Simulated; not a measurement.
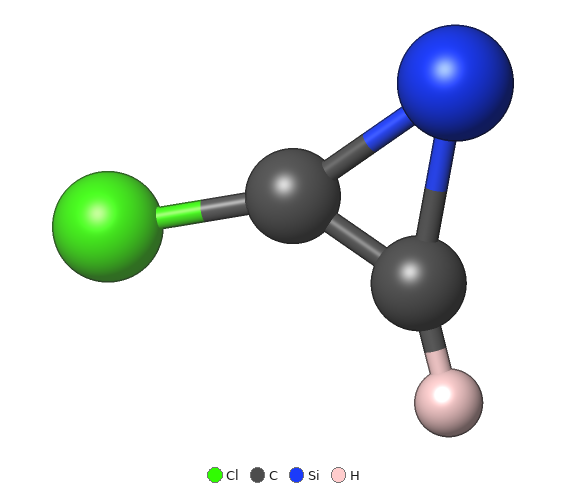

The picture shows a molecular structure as a ball-and-stick model. Every bond is drawn as one stick, whatever its order.

The computed structure is the end point of a PBE0-D4/def2-TZVP optimisation. No frequency run is at hand to confirm it as a minimum.

Identify the structure.

It has 5 atoms: 2 carbon, 1 hydrogen, 1 chlorine and 1 silicon (C₂HClSi). The point group is Cs. All atoms lie on one plane.

The parts below concern this one geometry. Atoms keep their numbers from picture to picture.

Geometry

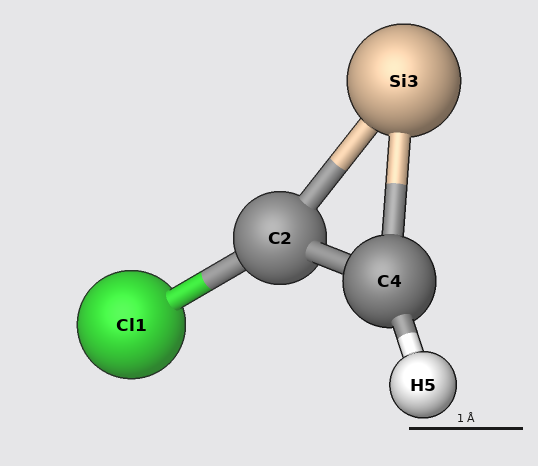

Atoms carry their numbers in the input. No frequency run is at hand to confirm it as a minimum.

What is the dihedral angle Cl1–C2–C4–Si3?

180° in size, that is anti.

Electronic properties

No frequency run is at hand to confirm it as a minimum. Method: RKS PBE0-D4/def2-TZVPP.

Computed properties:

- HOMO energy (Kohn–Sham orbital): −7.13 eV
- LUMO energy (Kohn–Sham orbital): −1.79 eV
- HOMO–LUMO gap: 5.34 eV

Dipole moment

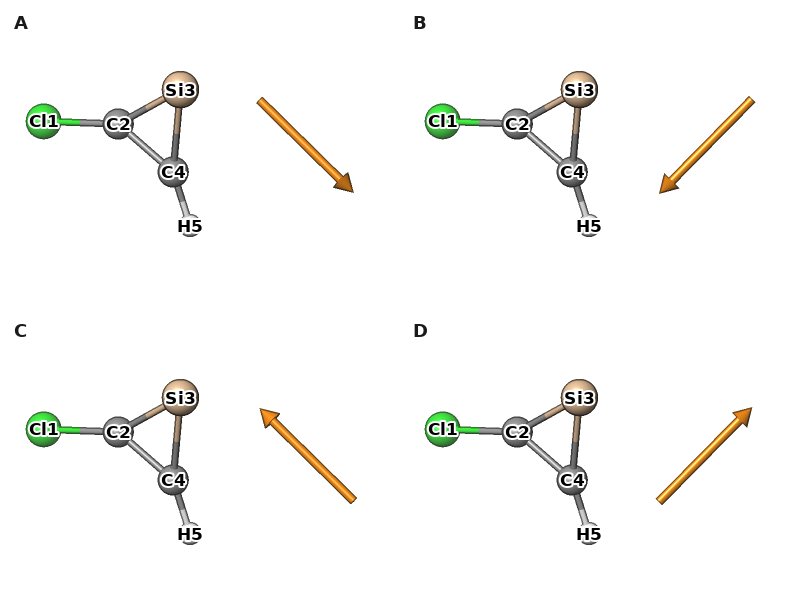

The same molecule four times, each with an arrow. No frequency run is at hand to confirm it as a minimum. Method: RKS PBE0-D4/def2-TZVP.

Which arrow points along the dipole moment, from the negative to the positive end?

A. The dipole moment is 0.99 D; it points from the side of Cl1 to the side of H5 (the outermost atoms at the two ends).

Charges

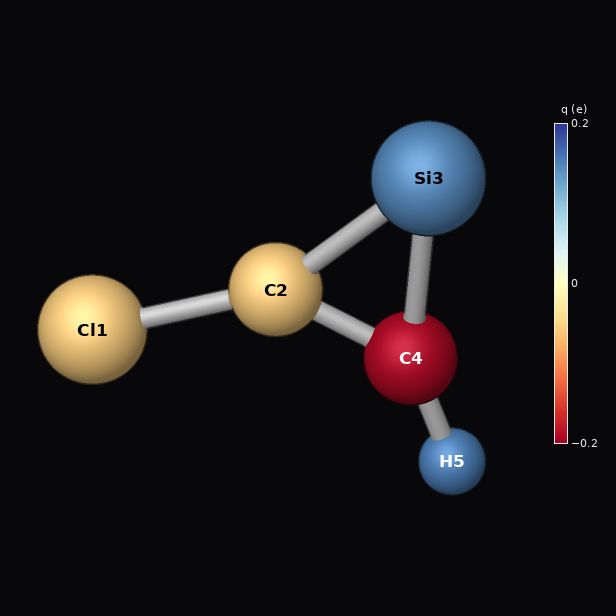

Atoms are coloured by their Mulliken charges. No frequency run is at hand to confirm it as a minimum. Properties computed with RKS PBE0-D4/def2-TZVP.

List the Mulliken charges.

| atom | value (e) |
| --- | --- |
| Cl1 | −0.05 |
| C2 | −0.05 |
| Si3 | 0.14 |
| C4 | −0.19 |
| H5 | 0.15 |

Mulliken values depend strongly on the basis set and can even reverse the polarity of a bond.

Wall times with 5 atoms in the input: PBE0-D4/def2-TZVPP, 2.1 s; PBE0-D4/def2-TZVP, 17 s. They ran on 2 threads of Arm Neoverse V2. Launch command: `dft run in.yaml --threads 2 --pin off --events-out ev --progress --plain --max-ram 4352MiB`. This isn't a like-for-like benchmark. The hosts were shared with other jobs. The program was a development build.
